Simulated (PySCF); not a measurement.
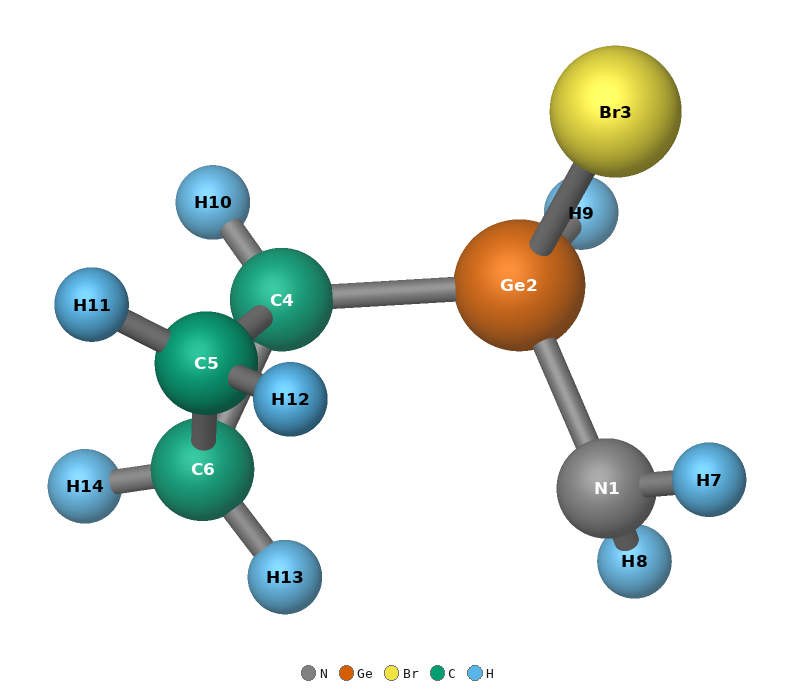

Atoms carry their numbers in the input. Computed geometry: PBE0-D3(BJ)/def2-SVP optimisation. No frequency run is at hand to confirm it as a minimum.

Question: What is the geometry at Ge2?

Answer: Ge2 has 4 neighbours (N1 at 1.84, Br3 at 2.32, C4 at 1.92, H9 at 1.54 Å); the arrangement is tetrahedral.

Question: How are the neighbours of atom 1 arranged?

Answer: N1 has 3 neighbours (Ge2 at 1.84, H7 at 1.02, H8 at 1.02 Å); the arrangement is trigonal pyramidal.

Question: What is the dihedral angle N1–Ge2–C4–C5?

Answer: 53° in size, that is gauche.

The PBE0-D3(BJ)/def2-SVP geometry optimisation behind this (14 atoms in its input) took 1.9 min (wall time) on one thread (processor not recorded).
